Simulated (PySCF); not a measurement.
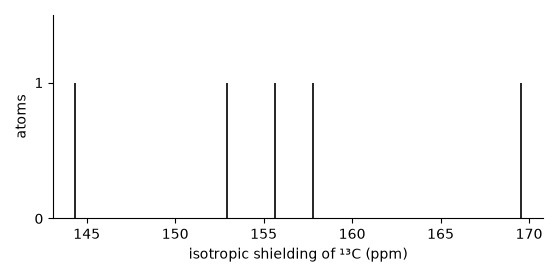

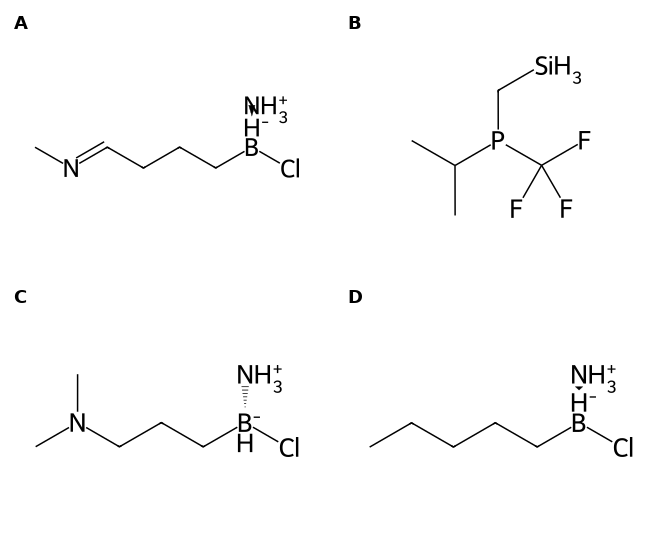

The sticks are computed shieldings of one of the molecules, for one fixed geometry (GFN2-xTB) with near-equal lines merged to their mean. Low shielding means a high chemical shift. Method: GIAO PBE0/pcSseg-1 NMR shielding, non-relativistic, gas phase (PySCF 2.14.0).

Which molecule gives this pattern?

D, `CCCCC[B@@H-]([NH3+])Cl`. Its 5 C atoms give lines at 144.4, 152.9, 155.6, 157.8, 169.5 ppm.

The geometry is semi-empirical. Around B, P, Si such bond lengths and angles can be off by a tenth of an ångström or more and by several degrees, and values that hang on the shape move with them.

Run times: 4 timed runs behind this (PBE0/pcSseg-1 NMR shielding; inputs of 22 to 25 atoms) took 40 to 90 s of wall time each, on one thread of Arm Neoverse N1 or Intel Xeon 6975P-C. The hosts were shared, so the times are rough.
